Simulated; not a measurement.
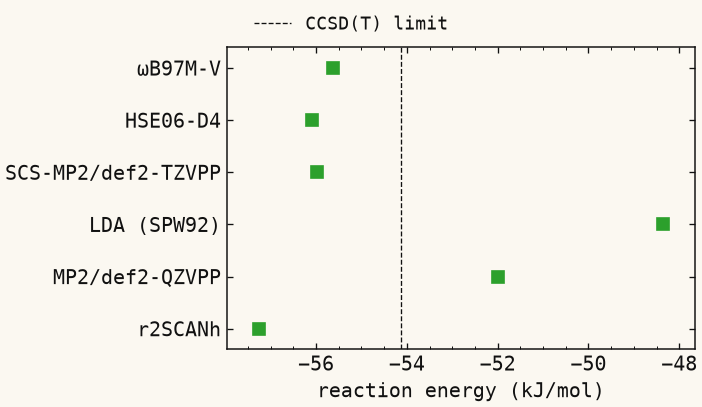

Electronic reaction energy of C₂H₇AlO (CC[O][AlH2]) + H₂ ([H][H]) → CH₅AlO (C[O][AlH2]) + CH₄ (C) (SMILES in brackets) at several levels (functionals in def2-TZVPP unless a basis is named), isolated molecules at PBE0-D4 triple-zeta geometries, minima by their frequencies, no zero-point or thermal terms. The line is frozen-core CCSD(T) at the basis limit (MP2 extrapolated from triple and quadruple zeta, plus CCSD(T) less MP2 in a smaller set). No dispersion term is added to r2SCANh. The distance of SCS-MP2/def2-TZVPP and MP2/def2-QZVPP to the limit includes basis error.

What do zero-point energy and temperature add?

Zero-point change 16.0 kJ/mol; at 298.15 K and 1 bar the CCSD(T) limit plus thermal terms gives an enthalpy of reaction of −39.7 and a free energy of −46.7 kJ/mol (harmonic PBE0-D4 modes, ideal gas).

Which level comes closest to the line (CCSD(T) limit), and which misses most?

Closest ωB97M-V (−55.6 kJ/mol), against −54.1 kJ/mol; farthest LDA (SPW92) (−48.4 kJ/mol).

Caveats: one conformer of each flexible molecule.
